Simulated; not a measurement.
# What BiSb (model cell, started as NiAs type) distorts into

Wanted: the energy along a soft mode of BiSb (model cell, started as NiAs type) and the structure at the end.

Program: an electronic-structure code. Level of theory: DFT PBEsol, scalar-relativistic, plane waves, PAW. Results are calculated unless marked as measured.

The structure was built from a prototype and need not be the compound's stable phase.

**1. Starting point**

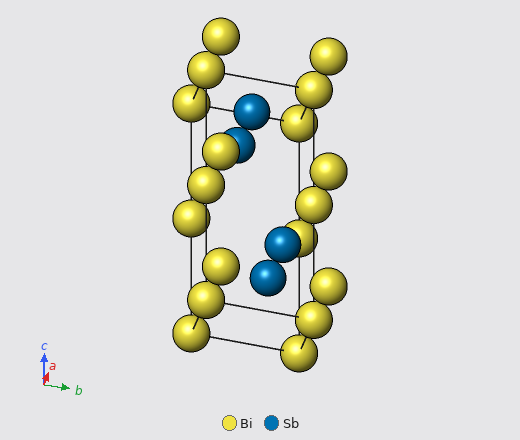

The cell as given, from a free direction (bismuth yellow, antimony blue). 2×1×1 cells are drawn. Some periodic images of atoms are drawn too.

Coordinates:

```cif
data_structure
_symmetry_space_group_name_H-M 'P 1'
_symmetry_Int_Tables_number 1
_cell_length_a 4.3494
_cell_length_b 4.3494
_cell_length_c 7.7222
_cell_angle_alpha 90.000
_cell_angle_beta 90.000
_cell_angle_gamma 120.000
_cell_volume 126.51
loop_
_atom_site_label
_atom_site_type_symbol
_atom_site_fract_x
_atom_site_fract_y
_atom_site_fract_z
_atom_site_occupancy
Bi1 Bi 0.00000 0.00000 0.00000 1
Bi2 Bi 0.00000 0.00000 0.50000 1
Sb3 Sb 0.33333 0.66667 0.25000 1
Sb4 Sb 0.66667 0.33333 0.75000 1
```

**2. Phonons on a q mesh**

The cell comes from relaxations at this level that are not shown. The mesh has a single point along some directions, so zone-edge points there are not solved. Linear response on a 2×2×1 q mesh gives force constants as far as a supercell of that size would.

Input file input.yaml:

```yaml
crystal:
  lattice:
    - [4.3494389625, 0.0, 0.0]
    - [-2.1747194812, 3.7667246338, 0.0]
    - [0.0, 0.0, 7.7221516649]
  atoms:
    - { symbol: Bi, position: [0.0, 0.0, 0.0] }
    - { symbol: Bi, position: [0.0, 0.0, 0.5] }
    - { symbol: Sb, position: [0.3333333333, 0.6666666667, 0.25] }
    - { symbol: Sb, position: [0.6666666667, 0.3333333333, 0.75] }
kpoints:
  mp_grid: { grid: [10, 10, 6] }
hamiltonian:
  xc: pbesol
scf:
  occupations: { method: methfessel_paxton, width: 0.15 }
output:
  eigenvalues: true
phonons:
  method: dfpt
  qmesh: [2, 2, 1]
  temperatures: { t_max: 1000, t_step: 50 }
  qpath:
    path:
      - [[0.0, 0.0, 0.0], [0.5, 0.0, 0.0], [0.33333333, 0.33333333, 0.0], [0.0, 0.0, 0.0], [0.0, 0.0, 0.5], [0.5, 0.0, 0.5], [0.33333333, 0.33333333, 0.5], [0.0, 0.0, 0.5]]
      - [[0.5, 0.0, 0.5], [0.5, 0.0, 0.0]]
      - [[0.33333333, 0.33333333, 0.5], [0.33333333, 0.33333333, 0.0]]
    npoints: 10
```

On the command line:

```bash
$ dft run input.yaml --threads 4 --pin off --max-ram 7168MiB --backend cpu --events-out ev --progress --plain --runs-dir out
```

Numbers of over 12 decimals in the logs are rounded to 6 here.

Output:

```text
Engine: dft, aarch64-unknown-linux-gnu
Pseudopotentials: kind: paw
Pseudopotential: Bi, paw, valence charge 15, recommended cutoff 420 eV (normal), Bi.paw
Pseudopotential: Sb, paw, valence charge 15, recommended cutoff 420 eV (normal), Sb.paw
Functional definition: PBEsol
  exchange = pbesol_x
  correlation = pbesol_c
Crystal: 4 atoms, lattice volume = 126.513 Å³
Basis set: ecut = 420 eV, 2467 PW (Γ), exchange–correlation on 60×60×108 points (8 copies of the dense FFT grid, shifted against one another)
Bands: 36, of which v1, the nominal top of the filled ones, is band 30 counted from 1 (29 counted from 0)
Symmetry: 24 space group operations
k-points: 56 of 600
Non-local potential: Bi, projectors of the file, l = 0: 2, l = 1: 2, l = 2: 2, l = 3: 2
Non-local potential: Sb, projectors of the file, l = 0: 2, l = 1: 2, l = 2: 2, l = 3: 2
PAW form: soft (Blöchl's): semilocal exchange-correlation on the pseudo side does not see the compensation charge
PAW frozen core: Bi, regenerated for the run's functional, and the local potential with it (the file was generated under x = pbe(κ = 0.804, μ = 0.219515), c = pbe(β = 0.066725))
PAW frozen core: Sb, regenerated for the run's functional, and the local potential with it (the file was generated under x = pbe(κ = 0.804, μ = 0.219515), c = pbe(β = 0.066725))
PAW one-centre angular grid: Bi, 590 points (default); XC on 64 Gauss nodes
PAW one-centre angular grid: Sb, 590 points (default); XC on 64 Gauss nodes
Initial density: superposition of atomic densities (neutral atoms: chi_scale 0, normalization atom), corrected by the library's trained network
Initial wavefunctions: pseudopotential atomic-orbital guess
Functional: x = pbesol(κ = 0.804, μ = 0.123457), c = pbesol(β = 0.046)
SCF iter   1: F=—  HF=-37299.878275 eV  |F-HF|=—  |Δ(HF+E_count)|=         —  Δρ=2.16e-3  dr2=5.50e-3  ethr=1.77e-3  ⟨swp⟩=6.4  Hψ=8196  notcnv=0
preconditioner: auto → Kerker (q_TF=auto, 2.409 Å⁻¹)  [metal: Δε(μ)=0.008 eV  Ē_g=7.969 eV  σ=0.150 eV  W_gap=0.04  n_scr=34 (ndim 8)  ℏωp=14.8 eV  f_vac=0.000  D(μ)=2.26/eV (n_scr^D=10)]
SCF iter   2: F=—  HF=-37299.874177 eV  |F-HF|=—  |Δ(HF+E_count)|=   4.10e-3  S|Δr|=    0.00e0  Δρ=1.49e-3  dr2=2.32e-3  ethr=9.16e-6  ⟨swp⟩=2.2  Hψ=3595  notcnv=0
SCF iter   3: F=—  HF=-37299.874188 eV  |F-HF|=—  |Δ(HF+E_count)|=   1.09e-5  S|Δr|=    0.00e0  Δρ=7.95e-4  dr2=4.50e-4  ethr=3.86e-6  ⟨swp⟩=2.0  Hψ=3638  notcnv=0
SCF iter   4: F=—  HF=-37299.873910 eV  |F-HF|=—  |Δ(HF+E_count)|=   2.78e-4  S|Δr|=    0.00e0  Δρ=2.57e-4  dr2=5.04e-5  ethr=7.50e-7  ⟨swp⟩=2.0  Hψ=3630  notcnv=0
SCF iter   5: F=—  HF=-37299.873898 eV  |F-HF|=—  |Δ(HF+E_count)|=   1.24e-5  S|Δr|=    0.00e0  Δρ=3.83e-5  dr2=2.33e-6  ethr=8.41e-8  ⟨swp⟩=2.0  Hψ=3636  notcnv=0
SCF iter   6: F=—  HF=-37299.873903 eV  |F-HF|=—  |Δ(HF+E_count)|=   5.03e-6  S|Δr|=    0.00e0  Δρ=1.40e-5  dr2=2.28e-7  ethr=3.88e-9  ⟨swp⟩=2.1  Hψ=3578  notcnv=0
SCF iter   7: F=—  HF=-37299.873903 eV  |F-HF|=—  |Δ(HF+E_count)|=   7.40e-8  S|Δr|=    0.00e0  Δρ=2.62e-6  dr2=1.33e-8  ethr=3.79e-10  ⟨swp⟩=2.0  Hψ=3640  notcnv=0
SCF iter   8: F=—  HF=-37299.873903 eV  |F-HF|=—  |Δ(HF+E_count)|=   2.88e-9  S|Δr|=    0.00e0  Δρ=1.40e-6  dr2=2.50e-9  ethr=2.22e-11  ⟨swp⟩=2.0  Hψ=2524  notcnv=0
SCF iter   9: F=—  HF=-37299.873903 eV  |F-HF|=—  |Δ(HF+E_count)|=  2.47e-10  S|Δr|=    0.00e0  Δρ=8.59e-7  dr2=6.09e-10  ethr=4.17e-12  ⟨swp⟩=2.0  Hψ=3647  notcnv=0
SCF iter  10: F=—  HF=-37299.873903 eV  |F-HF|=—  |Δ(HF+E_count)|=  2.33e-10  S|Δr|=    0.00e0  Δρ=1.93e-7  dr2=3.15e-11  ethr=1.02e-12  ⟨swp⟩=2.0  Hψ=3569  notcnv=0
SCF iter  11: F=-37299.873903 eV  HF=-37299.873903 eV  |F-HF|=1.46e-11  |Δ(HF+E_count)|=  2.91e-11  S|Δr|=    0.00e0  Δρ=2.48e-8  dr2=4.43e-13  ethr=1.00e-12  ⟨swp⟩=9.6  Hψ=10506  notcnv=0
SCF 1 converged in 11 iterations: F = -37299.873903 eV  dr2 = 4.43e-13
  greatest PAW one-centre occupation: 0.996 electrons in one spin orbital (limit 2), on the Sb atom at site 3 (counted from 0), in its partial waves of l = 2
phonons: the bands overlap, so this run is a metal and interpolates without the dipole-dipole term. If the crystal is really an insulator or semiconductor, its LO-TO splitting is missing
NSCF: frozen V_eff on 56 k-points
NSCF: frozen V_eff on 172 k-points
DFPT response loops at q = (0, 0, 0) (fractional): preconditioner auto → Kerker (q_TF=auto, 2.409 Å⁻¹) (partly filled bands, converged f_vac=0.000); β = 1.00, the filter's whole step (`scf.mixing.beta` (0.50) is not read by the response loops under this deck's `scf.mixing.preconditioner`; to damp them name `kerker` or `kerker_dos`, under which they read `scf.mixing.beta`, and type it under 1.00, their step now; both keys bind the ground state too); Broyden in place of MSR1
NSCF: frozen V_eff on 344 k-points
DFPT response loops at q = (0, -0.5, 0) (fractional): mixed as the last ones told, above
SCF converged after 11 iterations
Stability not checked: this state was not tested for a lower state beside it, because cold or Methfessel-Paxton smearing, or corrected tetrahedra, fill the levels in a way that the test cannot read (fill_not_monotonic; see scf.lower_state_search)
Free energy (F): -37299.873903 eV
Harris-Foulkes:  -37299.873903 eV  (|F-HF|=1.46e-11)
Internal energy: -37299.870236 eV  (E = F + TS)
E sigma→0 (E₀):  -37299.872986 eV
Entropy (-TS):   -0.003667 eV (-0.917 meV/atom)
Fermi energy:    10.151993 eV
--- Per-component energies (eV) ---
  E_band       = -535.523160
  E_kinetic    = 1019.954894
  E_local      = -6201.001033  (includes V_loc(G=0)·N_el)
  E_nonlocal   = 1852.626065
  E_hartree    = 2418.679723
  E_xc         = -575.992728
  E_vxc        = -482.088630  (∫ρ·V_xc dr)
  E_paw        = -30018.042054  (= ΣΔE_a)
  E_vpaw       = -1562.372930  (= ΣTr[D̂ρ^β])
  E_aug_tail   = -0.000929  (compensation charges beyond the density's cutoff)
  E_ewald      = -5796.937392
  E_core_change = 0.843218  (= ΣΔE_core)
  E_smearing   = -0.003667  (= −TS)
  E_closure    = 0.000000  (closes the sum)
  Σ components = -37299.873903   (vs F -37299.873903, Δ=0.00e0)
--- Band table (eV; the first three rows and the last of 56) ---
  k-point 0: bands = [... 26 lower, 8.6370, 10.0613, 10.0613, 10.1742, 10.5387, 10.8589, 10.8589, 12.5074, ... 2 higher]
  k-point 1: bands = [... 26 lower, 8.6971, 9.7455, 9.8603, 9.8603, 11.0320, 11.0492, 11.0492, 12.3963, ... 2 higher]
  k-point 2: bands = [... 26 lower, 8.8728, 9.2508, 9.4980, 9.4980, 11.3975, 11.3975, 11.7148, 12.1185, ... 2 higher]
  k-point 55: bands = [... 26 lower, 7.1988, 7.1988, 9.1203, 9.1203, 9.8438, 9.8438, 13.6959, 13.6959, ... 2 higher]
--- Phonons (Γ-DFPT): 4 representative perturbations + reference (Σ response iterations 12) ---
  ASR residual: 3.929e-5 → 0.000e0 eV/Å²; symmetrization residual: 6.076e-5 eV/Å²
  ASR residual per site (eV/Å²): 2.74e-5 2.74e-5 3.93e-5 3.93e-5
  Γ frequencies (cm⁻¹): -76.92 0.00 0.00 0.00 45.60 45.60 89.34 89.34 102.06 102.06 103.89 122.65
--- Phonons (arbitrary-q DFPT): 2 irreducible q on the 2×2×1 mesh ---
  q = [0.0000, 0.0000, 0.0000] (star 1, of the zone-centre solve; hermiticity 2.44e-5, symmetrization 1.31e-10): -76.92 -0.00 0.00 0.00 45.60 45.60 89.34 89.34 102.06 102.06 103.89 122.65
  q = [0.0000, -0.5000, 0.0000] (star 3, 6 solved perturbations in 888 linear systems a pass and spin channel, the states on 172 of 600 k-point pairs; hermiticity 1.96e-5, symmetrization 3.16e-10): -34.77 11.60 15.50 39.01 64.00 65.06 83.14 84.41 98.79 105.45 105.98 106.19
  sum rule: each row above includes the acoustic sum rule's correction from the zone centre's row sums; it moved no ω² by more than (0.30 cm⁻¹)²
  mesh force constants: q→R imaginary residual 2.21e-17; ASR residual 3.929e-5 → 0.000e0 eV/Å²; symmetrization residual 3.997e-15 eV/Å²
  interpolated dispersion: 93 rows × 12 modes
  density of states and harmonic sums: on the 16×16×8 q-mesh, interpolated from the force constants of a 2×2×1 supercell (no non-analytic term)
  largest difference from the sums on the solved wave vectors: F 2.54e-1 eV, S 3.80e-4 and C_V 1.27e-4 eV/K
  zero-point energy: 0.051152 eV/cell   skipped modes (ω ≤ 0): 53, of them read as no rigid motion or as one in doubt: 50 (2.891e-1 modes/cell left out, lowest -76.92 cm⁻¹)   left out of the sums: 2.42e-2 of the cell's modes: C_V's classical limit lies that fraction below 3 k_B per atom; for a crystal, a wire or a layer, F and S can be off by more, and a phonons.interpolated_qmesh denser along its periods is the remedy for the sampling
```

Wall time 3.2 min (4 threads of Arm Neoverse V2, shared host); peak memory 2.2 GiB.

The column dr2 measures how far the density is from self-consistency, as an energy; F and HF (Harris–Foulkes) agree once it is small.

This step gave:

```yaml
volume_per_atom: 31.63 Å³
gap_on_the_k_mesh: 0 eV
sum_rule_residual_before_enforcement: 3.93e-5 eV/Å²
point_group: 6/mmm
highest_optical_mode_at_the_zone_centre_no_lo_to_term: 122.7 cm⁻¹
lowest_optical_zone_centre_mode: -76.92 cm⁻¹
lowest_mode_on_the_q_mesh_acoustic_modes_at_gamma_apart: -76.92 cm⁻¹
highest_frequency_at_a_solved_wavevector_no_lo_to_term_at_gamma: 122.7 cm⁻¹
```

Frequencies (cm⁻¹) solved at each irreducible wavevector; negative means imaginary. Frequencies by wavevector, by row:

| q in reciprocal lattice units | star | mode 1 | mode 2 | mode 3 | mode 4 | mode 10 | mode 11 | mode 12 |
| --- | --- | --- | --- | --- | --- | --- | --- | --- |
| 0 0 0 | 1 | -76.9 | 0 | 0 | 0 | 102.1 | 103.9 | 122.7 |
| 0 -0.5 0 | 3 | -34.8 | 11.6 | 15.5 | 39 | 105.5 | 106 | 106.2 |

Symmetry leaves 2 wavevectors to solve. The lowest mode among them, the acoustic zeros apart, lies at Γ and is imaginary, 76.9i cm⁻¹, so the energy falls along it.

**3. The mode frozen in, largest atomic shift 0 Å**

The mode followed lies at q = (0, -0.5, 0) with frequency 34.8i cm⁻¹, one of the unstable modes though not the softest. At small amplitude the distorted cell has space group no. 62 by a symmetry search on the positions. The undistorted cell that holds it gives the zero of energy on the same k mesh.

System of this step: BiSb (model cell, started as NiAs type). It takes space group P6_3/mmc (No. 194, hexagonal). Conventional cell: a = 4.349 Å, b = 4.349 Å, c = 7.722 Å, α = 90.00°, β = 90.00°, γ = 120.00°. Nearest to Bi lie 6 Sb at 3.17 Å. Nearest to Sb lie 6 Bi at 3.17 Å. Farther neighbours are not listed.

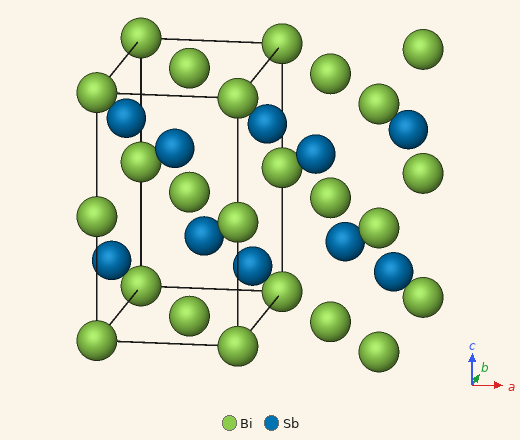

The cell of this step (bismuth green, antimony blue). 2×1×1 cells are drawn. Some periodic images of atoms are drawn too.

Input file input.yaml:

```yaml
crystal:
  lattice:
    - [4.3494389625, 0.0, 0.0]
    - [1.0e-10, 7.5334492675, 0.0]
    - [0.0, 0.0, 7.7221516649]
  atoms:
    - { symbol: Bi, position: [0.5, 0.5, 0.0] }
    - { symbol: Bi, position: [0.0, 0.0, 0.0] }
    - { symbol: Bi, position: [0.5, 0.5, 0.5] }
    - { symbol: Bi, position: [0.0, 0.0, 0.5] }
    - { symbol: Sb, position: [0.0, 0.3333333333, 0.25] }
    - { symbol: Sb, position: [0.5, 0.8333333333, 0.25] }
    - { symbol: Sb, position: [0.5, 0.1666666667, 0.75] }
    - { symbol: Sb, position: [1.0, 0.6666666667, 0.75] }
kpoints:
  mp_grid: { grid: [8, 4, 4] }
hamiltonian:
  xc: pbesol
scf:
  occupations: { method: methfessel_paxton, width: 0.15 }
output:
  forces: true
  stress: true
  eigenvalues: true
```

Output:

```text
[...]
Crystal: 8 atoms, lattice volume = 253.026 Å³
Basis set: ecut = 420 eV, 4975 PW (Γ), exchange–correlation on 60×108×108 points (8 copies of the dense FFT grid, shifted against one another)
Bands: 72, of which v1, the nominal top of the filled ones, is band 60 counted from 1 (59 counted from 0)
Symmetry: 16 space group operations
[...]
k-points: 45 of 128
[...]
k-point 0: bands = [... 56 lower, 9.7770, 9.8228, 10.0573, 10.0655, 10.0667, 10.1695, 10.5403, 10.8489, ... 8 higher]
  k-point 1: bands = [... 56 lower, 8.7709, 9.4880, 9.6829, 9.6855, 11.0333, 11.2124, 11.2143, 11.2344, ... 8 higher]
  k-point 2: bands = [... 56 lower, 9.1464, 9.1464, 9.1497, 9.1497, 11.6462, 11.6462, 11.7656, 11.7656, ... 8 higher]
  k-point 44: bands = [... 56 lower, 7.7427, 7.7427, 7.7427, 7.7427, 11.6455, 11.6455, 11.6455, 11.6455, ... 8 higher]
[key lines of the parts left out:]
SCF converged after 8 iterations
Free energy (F): -74599.699592 eV
Fermi energy:    10.100514 eV
P = ⅓ Tr σ = 0.0484 GPa (0.484 kbar)
```

Run time: 10 s. Hardware: 4 threads; peak memory 1.1 GiB; 41 s of CPU time.

This step gave:

| Quantity | Value |
| --- | --- |
| pressure | 0.04840 GPa |
| energy from the undistorted cell | 0 meV/atom |

The run ends at a pressure of 0.05 GPa, with forces up to 0.024 eV/Å.

**4. The mode frozen in, largest atomic shift 0.08 Å**

The atoms are moved along the unstable eigenvector, the largest shift by 0.08 Å, with the cell fixed.

input.yaml, the sections that differ from step 3:

```yaml
crystal:
  lattice:
    - [4.3494389625, 0.0, 0.0]
    - [1.0e-10, 7.5334492675, 0.0]
    - [0.0, 0.0, 7.7221516649]
  atoms:
    - { symbol: Bi, position: [0.5, 0.5027634451, -0.0032723685] }
    - { symbol: Bi, position: [0.0, -0.0027634451, 0.0032723685] }
    - { symbol: Bi, position: [0.5, 0.4972365549, 0.4967276315] }
    - { symbol: Bi, position: [0.0, 0.0027634451, 0.5032723685] }
    - { symbol: Sb, position: [0.0, 0.3333333333, 0.2603598069] }
    - { symbol: Sb, position: [0.5, 0.8333333333, 0.2396401931] }
    - { symbol: Sb, position: [0.5, 0.1666666667, 0.7396401931] }
    - { symbol: Sb, position: [1.0, 0.6666666667, 0.7603598069] }
# kpoints, hamiltonian, scf, output: as in step 3
```

Output:

```text
[...]
Crystal: 8 atoms, lattice volume = 253.026 Å³
Basis set: ecut = 420 eV, 4975 PW (Γ), exchange–correlation on 60×108×108 points (8 copies of the dense FFT grid, shifted against one another)
Bands: 72, of which v1, the nominal top of the filled ones, is band 60 counted from 1 (59 counted from 0)
Symmetry: 8 space group operations
[...]
k-points: 45 of 128
[...]
k-point 0: bands = [... 56 lower, 9.6343, 9.7268, 9.9958, 10.0481, 10.2282, 10.3496, 10.5444, 10.8395, ... 8 higher]
  k-point 1: bands = [... 56 lower, 8.7765, 9.5082, 9.6357, 9.6844, 10.9668, 11.2436, 11.2719, 11.2846, ... 8 higher]
  k-point 2: bands = [... 56 lower, 9.1283, 9.1283, 9.1559, 9.1559, 11.5563, 11.5563, 11.7825, 11.7825, ... 8 higher]
  k-point 44: bands = [... 56 lower, 7.7418, 7.7418, 7.7418, 7.7418, 11.6606, 11.6606, 11.6606, 11.6606, ... 8 higher]
[key lines of the parts left out:]
SCF converged after 8 iterations
Free energy (F): -74599.713293 eV
Fermi energy:    10.100215 eV
P = ⅓ Tr σ = 0.2972 GPa (2.972 kbar)
```

Elapsed: 11 s, on 4 threads; peak memory 1.1 GiB.

Numbers from this step:

```yaml
pressure: 0.2972 GPa
energy_from_the_undistorted_cell: -1.79 meV/atom
```

The energy, extrapolated to zero smearing, is -1.79 meV/atom against the undistorted cell.

The run ends at a pressure of 0.30 GPa, with forces up to 0.036 eV/Å.

**5. Energy along the mode, all amplitudes (two of the runs are shown above)**

An imaginary frequency means negative curvature, so the energy should fall and then rise again as anharmonic terms take over.

This step gave:

- depth at the lowest point sampled: 1.79 meV/atom
- largest atomic shift at that point: 0.08 Å

Energy from the parent against largest atomic shift:

| largest atomic shift (Å) | energy from the parent (meV/atom) |
| --- | --- |
| 0.0000 | 0 |
| 0.0400 | -0.722 |
| 0.0800 | -1.79 |
| 0.1400 | -0.852 |
| 0.2200 | 10.7 |

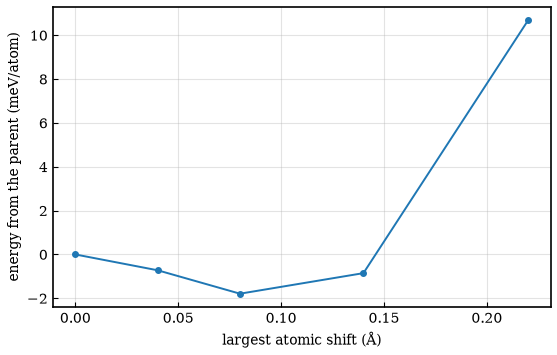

Energy from the parent, plotted against largest atomic shift.

Displacement at unit largest shift by atom:

| atom | x (Å) | y (Å) | z (Å) | size |
| --- | --- | --- | --- | --- |
| Bi1 | 0.00 | 0.26 | -0.32 | 0.41 |
| Bi2 | 0.00 | -0.26 | 0.32 | 0.41 |
| Bi3 | 0.00 | -0.26 | -0.32 | 0.41 |
| Bi4 | 0.00 | 0.26 | 0.32 | 0.41 |
| Sb5 | 0.00 | 0.00 | 1.00 | 1.00 |
| Sb6 | 0.00 | 0.00 | -1.00 | 1.00 |
| Sb7 | 0.00 | 0.00 | -1.00 | 1.00 |
| Sb8 | 0.00 | 0.00 | 1.00 | 1.00 |

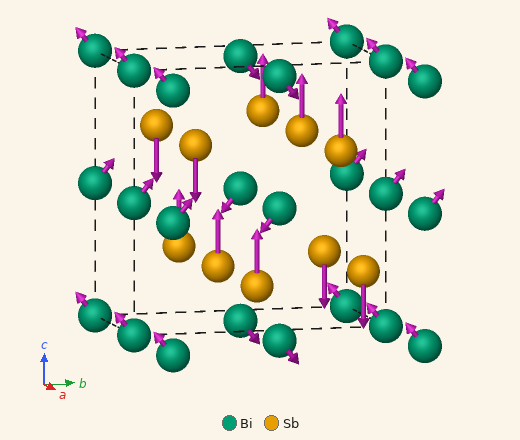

Displacement at unit largest shift as arrows, the longest 1 Å. 2×1×1 cells are drawn. Some periodic images of atoms are drawn too.

The lowest of the steps tried is at 0.08 Å, 1.79 meV/atom below the parent; the bottom of the well need not coincide with a step.

(Continued in part 2 of 3.)

[Logs are printed without paths, hosts, clocks, repeated set-up lines and the standing remarks that a program may print on its own settings, such as how far it seeks lower states.]

[Hosts, paths, dates, database ids (printed as entryN), source tags and the programs' standing remarks are cut or masked in the printed files.]
